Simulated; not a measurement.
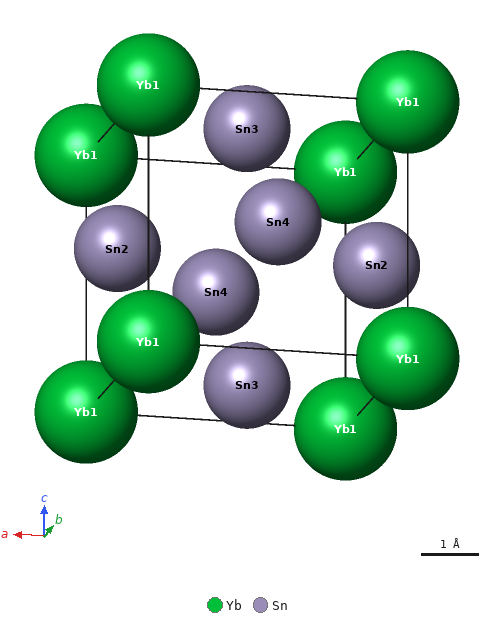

*The structure (spheres-only view of the cell of the calculation, seen at an oblique angle; atoms are numbered from 1 in the order of the input). An atom can appear more than once, as a periodic image.*

## Single-point calculation of YbSn3

YbSn3 (4 atoms in the cell), computed with DFT PBE, scalar-relativistic, plane waves, PAW, no spin polarisation.

The structure was built on a prototype by a generator; it need not be a known phase. Figures and captions count atoms from 1; the log counts them from 0 in places.

**Log**
```
Engine: dft, x86_64-unknown-linux-gnu
Pseudopotentials: kind: paw
Pseudopotential: Yb, paw, valence charge 24, recommended cutoff 420 eV (normal), Yb.paw
Pseudopotential: Sn, paw, valence charge 14, recommended cutoff 420 eV (normal), Sn.paw
Functional definition: PBE
  parameter kappa = 0.804
  parameter beta = 0.06672455060314922
  exchange = pbe_x(kappa = kappa, mu = beta*pi^2/3)
  correlation = pbe_c(beta = beta)
Crystal: 4 atoms, lattice volume = 103.727 Å³
Basis set: ecut = 420 eV, 2007 PW (Γ), exchange–correlation on 64×64×64 points (8 copies of the dense FFT grid, shifted against one another)
Bands: 40, of which v1, the nominal top of the filled ones, is band 33 counted from 1 (32 counted from 0)
Symmetry: 48 space group operations
Space group: Pm-3m (ITA 221), of the structure as read, at distance tolerance 4.7e-5 Å
k-points: 10 of 64
Non-local potential: Yb, projectors of the file, l = 0: 3, l = 1: 2, l = 2: 2, l = 3: 3
Non-local potential: Sn, projectors of the file, l = 0: 2, l = 1: 2, l = 2: 2, l = 3: 2
PAW form: soft (Blöchl's): semilocal exchange-correlation on the pseudo side does not see the compensation charge
PAW one-centre angular grid: Yb, 590 points (default); XC on 64 Gauss nodes
PAW one-centre angular grid: Sn, 590 points (default); XC on 64 Gauss nodes
Initial density: superposition of atomic densities (neutral atoms: chi_scale 0, normalization atom), corrected by the library's trained network
Initial wavefunctions: pseudopotential atomic-orbital guess
Functional: x = pbe(κ = 0.804, μ = 0.2195149727645171), c = pbe(β = 0.06672455060314922)
SCF iter   1: F=—  HF=-31869.255067 eV  |F-HF|=—  |Δ(HF+E_count)|=         —  Δρ=6.43e-3  dr2=4.13e-2  ethr=1.77e-3  ⟨swp⟩=7.1  Hψ=1647  notcnv=0
preconditioner: auto → Kerker (q_TF=auto, 2.530 Å⁻¹)  [metal: Δε(μ)=0.032 eV  Ē_g=16.042 eV  σ=0.100 eV  W_gap=0.18  n_scr=26 (ndim 8)  ℏωp=29.2 eV  f_vac=0.000  D(μ)=4.98/eV (n_scr^D=32)]
SCF iter   2: F=—  HF=-31869.250487 eV  |F-HF|=—  |Δ(HF+E_count)|=   4.58e-3  Δρ=3.43e-3  dr2=1.25e-2  ethr=6.25e-5  ⟨swp⟩=2.0  Hψ=603  notcnv=0  defer=3
SCF iter   3: F=—  HF=-31869.249013 eV  |F-HF|=—  |Δ(HF+E_count)|=   1.47e-3  Δρ=4.88e-4  dr2=4.04e-4  ethr=1.89e-5  ⟨swp⟩=1.5  Hψ=424  notcnv=0  defer=3
SCF iter   4: F=—  HF=-31869.249031 eV  |F-HF|=—  |Δ(HF+E_count)|=   1.84e-5  Δρ=2.04e-4  dr2=4.62e-5  ethr=6.12e-7  ⟨swp⟩=2.0  Hψ=712  notcnv=0  defer=3
SCF iter   5: F=—  HF=-31869.249028 eV  |F-HF|=—  |Δ(HF+E_count)|=   3.12e-6  Δρ=5.91e-5  dr2=6.34e-6  ethr=7.00e-8  ⟨swp⟩=2.3  Hψ=660  notcnv=0  defer=3
SCF iter   6: F=—  HF=-31869.249028 eV  |F-HF|=—  |Δ(HF+E_count)|=   3.92e-7  Δρ=2.44e-5  dr2=9.37e-7  ethr=9.61e-9  ⟨swp⟩=2.0  Hψ=713  notcnv=0  defer=3
SCF iter   7: F=-31869.249028 eV  HF=-31869.249028 eV  |F-HF|=4.30e-8  |Δ(HF+E_count)|=   3.77e-7  Δρ=9.36e-6  dr2=8.73e-8  ethr=1.52e-10  ⟨swp⟩=9.1  Hψ=2388  notcnv=0
SCF 1 converged in 7 iterations: F = -31869.249028 eV  dr2 = 8.73e-8
  greatest PAW one-centre occupation: 0.996 electrons in one spin orbital (limit 2), on the Yb atom at site 0 (counted from 0), in its partial waves of l = 0
```

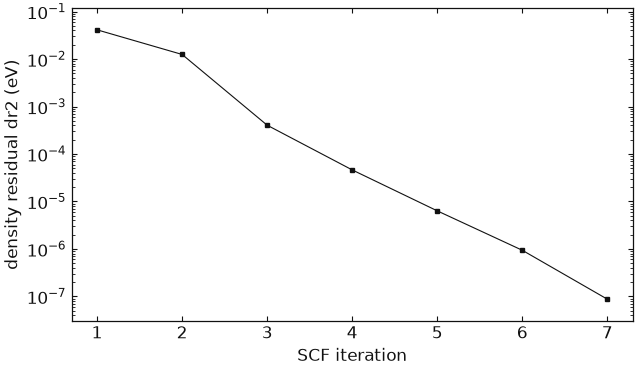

*Convergence of the self-consistent field: density residual dr2 against the SCF iteration.*

The residual falls at every step.

```
SCF converged after 7 iterations
Free energy (F): -31869.249028 eV
Harris-Foulkes:  -31869.249028 eV  (|F-HF|=4.30e-8)
Internal energy: -31869.223980 eV  (E = F + TS)
E sigma→0 (E₀):  -31869.236504 eV
Entropy (-TS):   -0.025048 eV (-6.262 meV/atom)
Fermi energy:    12.545238 eV
--- Per-component energies (eV) ---
  E_band       = -133.274389
  E_kinetic    = 918.820290
  E_local      = -8442.812312  (includes V_loc(G=0)·N_el)
  E_nonlocal   = 446.642711
  E_hartree    = 4190.754259
  E_xc         = -1314.084797
  E_vxc        = -495.610149  (∫ρ·V_xc dr)
  E_paw        = -19758.530420  (= ΣΔE_a)
  E_vpaw       = -941.846805  (= ΣTr[D̂ρ^β])
  E_aug_tail   = 0.000002  (compensation charges beyond the density's cutoff)
  E_ewald      = -7910.013713
  E_smearing   = -0.025048  (= −TS)
  E_closure    = 0.000000  (closes the sum)
  Σ components = -31869.249028   (vs F -31869.249028, Δ=0.00e0)
--- Forces (eV/Å), atoms counted from 1 ---
  atom   1  Yb    -0.00000000     0.00000000     0.00000000
  atom   2  Sn     0.00000000     0.00000000     0.00000000
  atom   3  Sn     0.00000000    -0.00000000     0.00000000
  atom   4  Sn     0.00000000    -0.00000000     0.00000000
  max |Σ_I F_I| component: 6.78e-29 eV/Å
--- Stress (GPa, compression-positive) ---
        0.676450      -0.000000       0.000000
        0.000000       0.676450       0.000000
        0.000000       0.000000       0.676450
  P = ⅓ Tr σ = 0.6765 GPa (6.765 kbar)
--- Band table (eV; the first three rows and the last of 10) ---
  k-point 0: bands = ["-39.0949", "-11.4509", "-11.4509", "-11.4509", "-9.0398", "-9.0398", "-9.0398", "-9.0359", "-8.9137", "-8.9137", "-8.8703", "-8.8703", "-8.8703", "-8.8700", "-8.8700", "-8.7759", "-8.7759", "-8.7759", "-8.7598", "1.7868", "7.4814", "7.4814", "9.5900", "9.5900", "9.5900", "11.8646", "11.8646", "11.8646", "11.9418", "12.0093", "12.0093", "12.0093", "13.6972", "14.7632", "14.7632", "14.7632", "15.1718", "15.1718", "15.1718", "15.5812"]
  k-point 1: bands = ["-39.0948", "-11.4654", "-11.4547", "-11.4547", "-9.0354", "-9.0109", "-9.0026", "-9.0026", "-8.9102", "-8.8938", "-8.8872", "-8.8746", "-8.8692", "-8.8651", "-8.8651", "-8.8145", "-8.8145", "-8.7776", "-8.7759", "2.2369", "5.7696", "7.7395", "9.8310", "9.8310", "10.9095", "11.7770", "11.8479", "11.8479", "11.9393", "11.9920", "11.9920", "12.0109", "12.5546", "13.2276", "13.2276", "15.0567", "15.2880", "15.3704", "16.4309", "16.4309"]
  k-point 2: bands = ["-39.0947", "-11.4799", "-11.4585", "-11.4585", "-9.0308", "-8.9718", "-8.9216", "-8.9168", "-8.9168", "-8.9071", "-8.9071", "-8.9037", "-8.8792", "-8.8709", "-8.8607", "-8.8542", "-8.8542", "-8.8062", "-8.7759", "3.2110", "4.0879", "8.0950", "10.1496", "10.1496", "11.1299", "11.7509", "11.7509", "11.9123", "11.9369", "11.9647", "11.9647", "12.0156", "12.5407", "12.6141", "12.6141", "13.3578", "15.4202", "15.7494", "15.7494", "16.3146"]
  k-point 9: bands = ["-39.0944", "-11.4656", "-11.4656", "-11.4656", "-8.9827", "-8.9827", "-8.9827", "-8.9482", "-8.9482", "-8.9482", "-8.9473", "-8.8821", "-8.8821", "-8.8821", "-8.8472", "-8.8472", "-8.7754", "-8.7754", "-8.7754", "5.4798", "5.4798", "5.4798", "7.6265", "9.0437", "9.0437", "9.0437", "11.9371", "11.9371", "11.9371", "11.9575", "11.9575", "11.9575", "11.9697", "12.9124", "16.7211", "16.7211", "17.4618", "17.4618", "17.4618", "18.6327"]
```

This output came from the following input.

**Input file**
```yaml
crystal:
  lattice:
    - [4.69855703, 0.0, 0.0]
    - [0.0, 4.69855703, 0.0]
    - [0.0, 0.0, 4.69855703]
  atoms:
    - { symbol: Yb, position: [0.0, 0.0, 0.0] }
    - { symbol: Sn, position: [0.0, 0.5, 0.5] }
    - { symbol: Sn, position: [0.5, 0.5, 0.0] }
    - { symbol: Sn, position: [0.5, 0.0, 0.5] }
basis:
  ecutwfc: 420
kpoints:
  mp_grid: { grid: [4, 4, 4] }
hamiltonian:
  xc: pbe
scf:
  occupations: { method: gaussian, width: 0.1 }
output:
  forces: true
  stress: true
  eigenvalues: true
```

Command:
```bash
dft run input.yaml --threads 8 --pin off --max-ram 14336MiB --backend cpu --events-out ev --progress --plain --runs-dir out
```

**Results in brief**

| quantity | value |
| --- | --- |
| outcome | converged |
| space group (tolerance 0.01 Å) | Pm-3m (221) |
| electrons treated | 66 |
| free energy | −31869.2490 eV |
| Fermi energy | 12.545 eV |
| gap on the k-point mesh | none (metallic) |
| pressure | 0.68 GPa |
| largest force (length of the vector) | under 0.001 eV/Å |
| hardware | 8 threads of AMD EPYC (Zen 3), 32 GiB of memory available, shared host |
| wall time | 2.1 s (CPU time 4.9 s) |
| peak memory | 0.55 GiB |
